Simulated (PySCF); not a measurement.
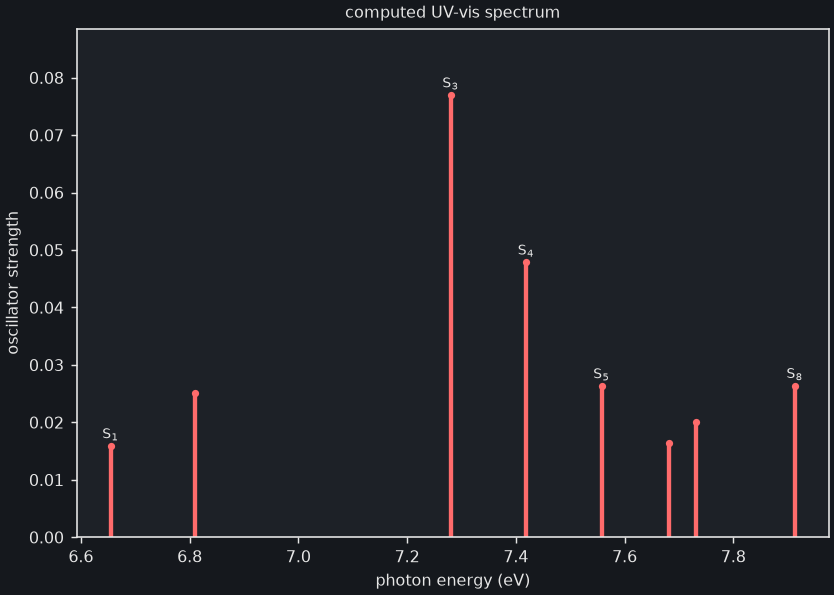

Computed absorption of C₂H₁₁AlO₂Si, SMILES C[O+]([AlH3-])CO[SiH3], singlet. Vertical TDDFT excitations, CAM-B3LYP/def2-SVPD with PySCF, at a GFN2-xTB geometry (no frequency check), gas phase. Only the first 8 singlet excitations are included.

Q: Does any vertical transition fall in the visible?

A: No singlet lies below 3.1 eV (beyond 400 nm), so at this level no vertical transition falls in the visible.

Q: Where is the lowest singlet, and is it bright?

A: S1 lies at 6.65 eV (186 nm) with f = 0.016, mixed, the largest part being HOMO → LUMO+2 (42 %); it is weak.

Q: List the transitions behind the spectrum.

A:
| state | E (eV) | λ (nm) | f | main character |
| --- | --- | --- | --- | --- |
| S1 | 6.65 | 186 | 0.016 | HOMO → LUMO+2 (42 %) |
| S2 | 6.81 | 182 | 0.025 | HOMO−1 → LUMO+2 (38 %) |
| S3 | 7.28 | 170 | 0.077 | HOMO → LUMO (42 %) |
| S4 | 7.42 | 167 | 0.048 | HOMO−1 → LUMO (40 %) |
| S5 | 7.56 | 164 | 0.026 | HOMO−1 → LUMO+1 (38 %) |
| S6 | 7.68 | 161 | 0.016 | HOMO → LUMO+7 (19 %) |
| S7 | 7.73 | 160 | 0.020 | HOMO−2 → LUMO (30 %) |
| S8 | 7.91 | 157 | 0.026 | HOMO−2 → LUMO (23 %) |

Note: the tight-binding geometry is rougher than a DFT one and adds to the error; one conformer of a flexible molecule; core orbitals are frozen in the response.

The TDDFT CAM-B3LYP/def2-SVPD run behind this (17 atoms in its input) took 1.7 min of wall time on one thread of Arm Neoverse N1, with a peak memory of 1.1 GiB. The host was shared with other jobs, which can slow a run.
